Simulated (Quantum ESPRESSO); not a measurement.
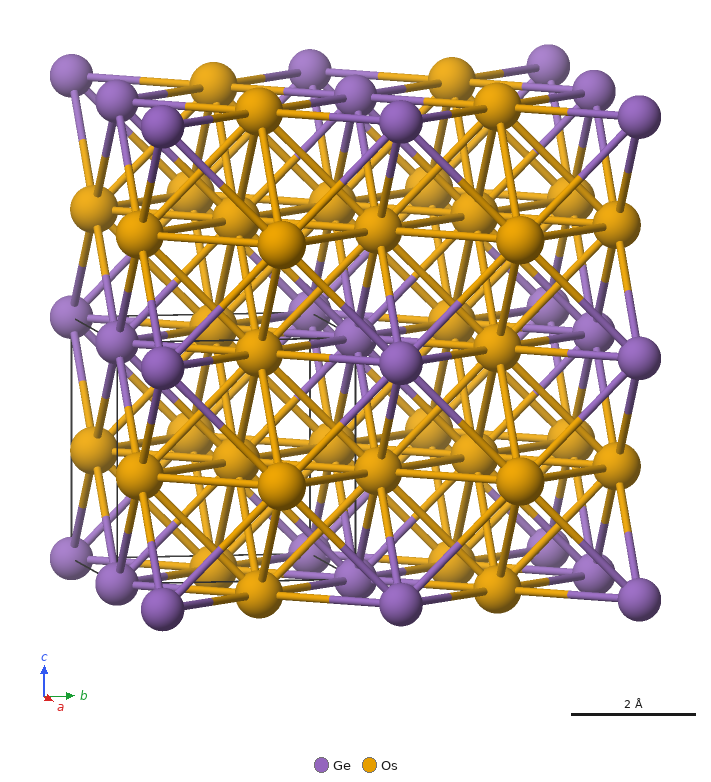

**Figure 1.** The input geometry (ball-and-stick view of the cell of the calculation, repeated 2 × 2 × 2, seen slightly off an axis). An atom can appear more than once, as a periodic image. Near neighbours in the periodic cell (some may lie outside the picture): Ge has 12 Os at 2.77 Å; Os has 4 Ge at 2.77 Å and 8 Os at 2.77 Å.

Relaxation of cell and atoms of GeOs3

The run: relaxation of cell and atoms of GeOs3 (Pm-3m, 4 atoms in the cell). Method and program: Kohn-Sham DFT of a periodic cell, BP86, GBRV 1.5 LDA, no spin polarisation (Quantum ESPRESSO 7.5).

The structure was made by swapping elements on the sites of another compound; it need not be a known phase.

**The input**
```python
import numpy as np
from ase.calculators.espresso import Espresso, EspressoProfile
from ase.io import read

atoms = read('POSCAR')

input_data = {
    'control': {'calculation': 'scf', 'prefix': 'pwscf', 'outdir': './tmp', 'tprnfor': True, 'tstress': True, 'disk_io': 'low'},
    'system': {'ecutwfc': 45.0, 'ecutrho': 360.0, 'nbnd': 42, 'input_dft': 'bp', 'occupations': 'smearing', 'smearing': 'mv', 'degauss': 0.00999582},
    'electrons': {'conv_thr': 8e-10, 'electron_maxstep': 120, 'mixing_beta': 0.5},
}
pseudopotentials = {'Os': 'os_lda_v1.2.uspp.F.UPF', 'Ge': 'ge_lda_v1.4.uspp.F.UPF'}
profile = EspressoProfile(command='pw.x', pseudo_dir='pseudo')
dft = Espresso(profile=profile, input_data=input_data, pseudopotentials=pseudopotentials, kpts=(5, 5, 5), koffset=(0, 0, 0))
atoms.calc = dft

from ase.optimize import FIRE
from ase.filters import FrechetCellFilter
done = FIRE(FrechetCellFilter(atoms), trajectory='opt.traj').run(fmax=0.02, steps=30)
print('converged', done)
print('cell (A)', np.round(atoms.cell.cellpar(), 5))
print(f'energy {atoms.get_potential_energy():.8f} eV')
print('forces (eV/A)')
print(np.round(atoms.get_forces(), 6))
print('stress (eV/A^3, Voigt)')
print(np.round(atoms.get_stress(), 8))
print(f'Fermi level {dft.get_fermi_level():.4f} eV')
```

**File POSCAR**
```
GeOs3
1.0
    3.9242300100      0.0000000000      0.0000000000
    0.0000000000      3.9242300100      0.0000000000
    0.0000000000      0.0000000000      3.9242300100
Ge Os
1 3
Direct
    0.0000000000      0.0000000000      0.0000000000
    0.0000000000      0.5000000000      0.5000000000
    0.5000000000      0.0000000000      0.5000000000
    0.5000000000      0.5000000000      0.0000000000
```

Run on 1 thread of Intel Xeon (Granite Rapids), 16 GiB of memory available, shared host.

Launch command:
```bash
OMP_NUM_THREADS=1 python run.py
```

**Log**
```
Step          Energy          fmax
FIRE:    0   -11046.753083        0.800977
FIRE:    1   -11046.769586        0.655152
FIRE:    2   -11046.790856        0.383721
FIRE:    3   -11046.800128        0.028450
FIRE:    4   -11046.789242        0.346813
FIRE:    5   -11046.790123        0.329120
FIRE:    6   -11046.791922        0.294625
FIRE:    7   -11046.794020        0.245446
FIRE:    8   -11046.796527        0.183821
FIRE:    9   -11046.798473        0.113633
FIRE:   10   -11046.799785        0.038321
FIRE:   11   -11046.800079        0.038325
FIRE:   12   -11046.800081        0.037853
FIRE:   13   -11046.800087        0.036923
FIRE:   14   -11046.800094        0.035535
FIRE:   15   -11046.800104        0.033703
FIRE:   16   -11046.800114        0.031467
FIRE:   17   -11046.800126        0.028854
FIRE:   18   -11046.800138        0.025865
FIRE:   19   -11046.800151        0.022203
FIRE:   20   -11046.800165        0.017789
converged True
cell (A) [ 3.88371  3.88371  3.88371 90.      90.      90.     ]
energy -11046.80016454 eV
forces (eV/A)
[[0. 0. 0.]
 [0. 0. 0.]
 [0. 0. 0.]
 [0. 0. 0.]]
stress (eV/A^3, Voigt)
[ 0.00121472  0.00121472  0.00121472 -0.         -0.         -0.        ]
Fermi level 22.2867 eV
```

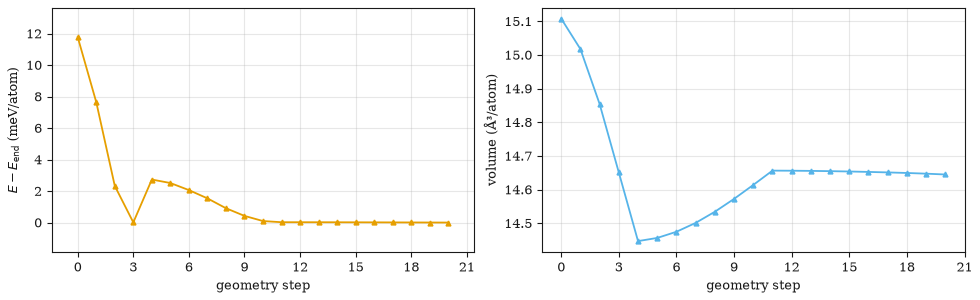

**Figure 2.** Progress of the relaxation, step by step (steps are counted from 0).

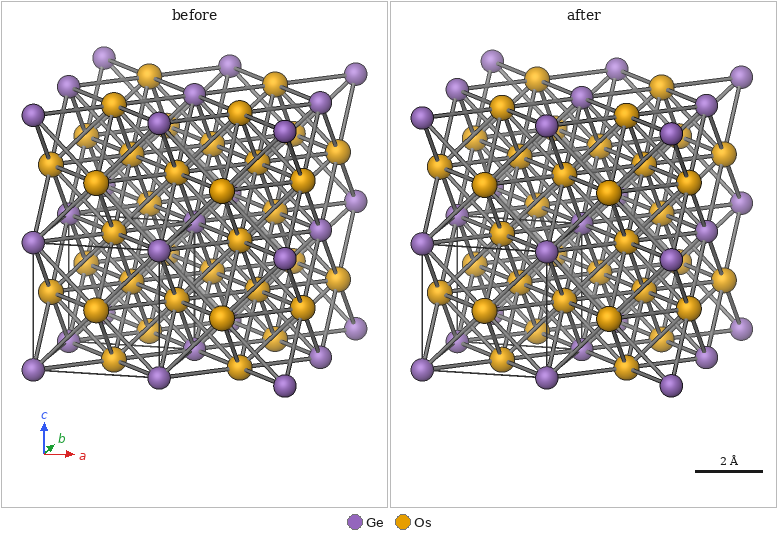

**Figure 3.** Before (left) and after (right) the relaxation, at one scale (ball-and-stick view of the cell of the calculation, repeated 2 × 2 × 2, seen slightly off an axis). The energy falls by 11.8 meV per atom in 20 geometry steps. All forces vanish by symmetry, so only the cell relaxes. No atom moves by more than 0.005 Å relative to the cell. The volume changes by −3.1 %, with a = b = c 3.924 → 3.884 Å (−1.0 %). Distances before and after: Ge1–Os2 2.775 → 2.746 Å, Os2–Os3 2.775 → 2.746 Å. The space group stays Pm-3m (No. 221). (Atoms are counted from 1 in the order of the input.)

**Summary**

| quantity | value |
| --- | --- |
| outcome | converged |
| space group (tolerance 0.01 Å) | Pm-3m (221) |
| electrons treated | 62 |
| free energy | −11046.8011 eV |
| Fermi energy | 22.287 eV |
| gap on the k-point mesh | none (metallic) |
| pressure | −0.19 GPa |
| final volume | 58.58 Å³ |
| largest force (length of the vector) at the end | under 0.001 eV/Å |
| final cell | a = 3.884 Å, b = 3.884 Å, c = 3.884 Å, α = 90.00°, β = 90.00°, γ = 90.00° |
| wall time | 8.5 min |
| peak memory | 0.49 GiB |

**Notes**

Further notes kept with the run: potentials made for another functional; negative rho. Points of doubt noted for this run: coarse mesh; potentials made for another functional. Spin–orbit coupling is left out, which matters for Os.
